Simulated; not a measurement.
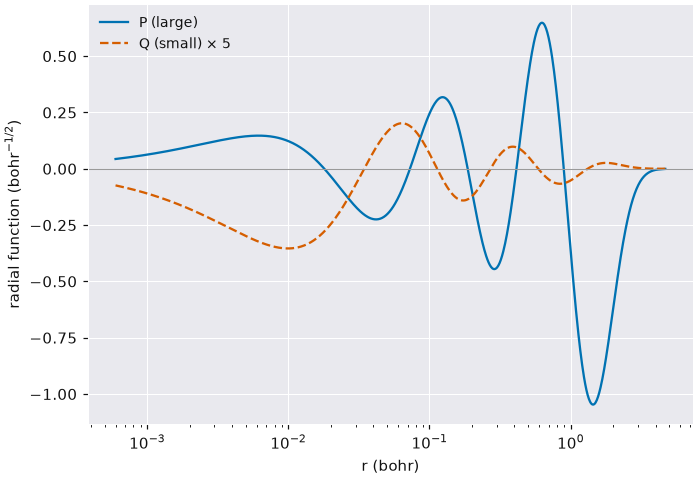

System: the polonium ion Po¹³⁺, configuration [Xe] 4f14 5d1 6s2 (open shells shared over both j by 2j + 1). The calculation used the in-house radial solver at this level: Dirac Kohn-Sham, LDA (Slater exchange, Perdew-Wang correlation), spin-unpolarised, spherical densities, finite nucleus.

The plot shows the large and small radial components of one occupied spinor.

**Which spinor (n, l, j) is it?**

It is 6s1/2. The spinor has κ = −1: the large component has l = 0 and 5 radial nodes (r = 0.0180, 0.0728, 0.187, 0.413 and 0.894 bohr), the small one has l = 1. The small component carries 0.034 % of the norm; ⟨r⟩ = 1.45 bohr and the eigenvalue is −196.8 eV. The nodes of P give n − l − 1 and its extent picks the shell; Q has as many nodes as P for κ < 0 and one more for κ > 0.

The run behind this needed 0.22 s on one thread (processor not recorded).
